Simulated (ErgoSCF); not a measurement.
# C3H6Cl2 (SMILES ClCCCCl): B3LYP/6-31G(d) (spherical functions)

What is the vertical singlet–triplet gap of C3H6Cl2 at B3LYP/6-31G* (spherical functions)? 

The calculation is run with ErgoSCF 3.8.

9 further runs of the same task are left out: 8 that didn't finish, 1 set aside as unsound or not needed. Runs told in other sessions of the task aren't counted.

## (1) The structure to begin with

The species is C3H6Cl2 (11 atoms), meant as a singlet with charge 0. As SMILES, `ClCCCCl`. The shape is that of a PBE0-D4/def2-TZVP optimisation. This is one conformer, not always the lowest.

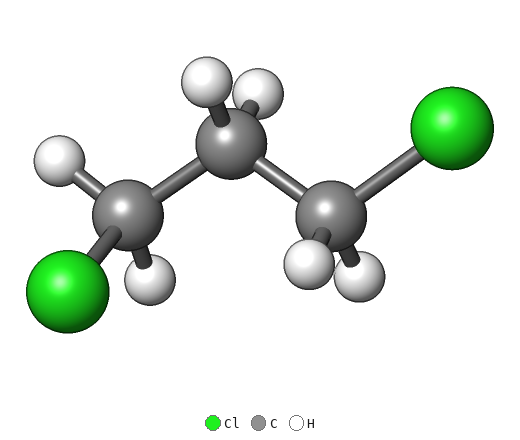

The structure, seen from a chosen angle (chlorine green, carbon grey, hydrogen white).

## (2) A single-point energy at B3LYP/6-31G(d) (spherical functions)

Input file input.xyz:

```xyz
11
C3H6Cl2
Cl     1.409440     2.385630    -0.286530
C      0.396080     1.097460     0.411850
C      0.275030    -0.070130    -0.540150
C     -0.537080    -1.209850     0.032600
Cl    -2.241360    -0.750950     0.315810
H      0.865770     0.800630     1.350320
H     -0.575420     1.538000     0.628070
H      1.274320    -0.454510    -0.770290
H     -0.166220     0.264800    -1.481860
H     -0.556360    -2.055620    -0.652790
H     -0.144200    -1.545460     0.992980
```

Input file run.inp:

```
set_nthreads(1)
molecule "input.xyz"
tmpdir = "."
scf.output_mulliken_pop = 1
XC.sparse_mode = 0
spin_polarization = 0
scf.max_number_of_iterations = 120
scf.use_diagonalization = 1
basis = "6-31G*"
XC.angint = 41
scf.convergence_threshold = 1e-06
XC.radint = 1e-11
run "B3LYP-G"
```

The basis set 6-31G* is read from a file made from the Basis Set Exchange's data (not shown).

The run is started by

```console
ergo run.inp
```

Log:

```text
[...]
INDF Weighted mixed functional:
[...]
INSC Energy   1 =       -516.61897595208
[...]
INDE E_LUMO =          0.02443996487
[...]
INSC Energy  20 =      -1038.32376807033  ( diff     -0.000000000069576 )
[...]
RESC CONVERGED after  20 iterations.
RESC FINAL ENERGY:      -1038.32376807033
[...]
INSC SCF: dipole_moment_x [atomic units] =       0.30730281
INSC SCF: dipole_moment_y [atomic units] =      -0.77496883
INSC SCF: dipole_moment_z [atomic units] =       0.10834980
[...]
```

Wall time 1.9 min (1 thread of Arm Neoverse N1, shared host); peak memory 0.26 GiB.

## (3) The triplet at the same level

Input file input.ego:

```
set_nthreads("env")
molecule_inline
Cl   2.66345559   4.50818733  -0.54146323
C    0.74848272   2.07389883   0.77828370
C    0.51973138  -0.13252649  -1.02073557
C   -1.01493411  -2.28628515   0.06160507
Cl  -4.23555655  -1.41908983   0.59679441
H    1.63606819   1.51297143   2.55173498
H   -1.08738621   2.90639878   1.18688029
H    2.40811580  -0.85889942  -1.45563714
H   -0.31411028   0.50039948  -2.80030956
H   -1.05136803  -3.88455882  -1.23359432
H   -0.27249851  -2.92049614   1.87646025
EOF
scf.max_number_of_iterations = 120
tmpdir = "."
XC.angint = 41
scf.output_mulliken_pop = 1
XC.radint = 1e-11
scf.convergence_threshold = 1e-06
scf.use_diagonalization = 1
spin_polarization = 2
XC.sparse_mode = 0
basis = "6-31G*"
run "B3LYP-G"
```

The basis set 6-31G* is read from a file made from the Basis Set Exchange's data (not shown).

The run is started by

```console
ergo input.ego
```

Log:

```text
[...]
INDF Weighted mixed functional:
[...]
INSC Energy   1 =       -516.62978468650
[...]
INDE E_LUMO =         -0.23361076224
[...]
INSC Energy  38 =      -1038.06938585942  ( diff     -0.000000000261025 )
[...]
RESC CONVERGED after  38 iterations.
RESC FINAL ENERGY:      -1038.06938585942
RESC FINAL <S2> =          2.00330217714
[...]
INSC SCF: dipole_moment_x [atomic units] =       0.40131699
INSC SCF: dipole_moment_y [atomic units] =      -0.42992979
INSC SCF: dipole_moment_z [atomic units] =       0.02773678
[...]
```

Wall time 5.8 min (1 thread of Arm Neoverse N1, shared host); peak memory 0.47 GiB.

## (4) Results

At B3LYP/6-31G* (spherical functions):

| quantity | value |
| --- | --- |
| singlet: total energy | -1038.32377 Eh |
| singlet: dipole moment | 2.14 D |
| triplet: total energy | -1038.06939 Eh |
| triplet: dipole moment | 1.50 D |
| triplet: ⟨S²⟩ | 2.003 |
| vertical energy of the triplet above the singlet | 6.922 eV |

In words: At this shape the triplet lies 6.92 eV (668 kJ/mol) above the singlet. Mulliken charges (singlet) run from -0.37 on C4 to +0.22 on H7.
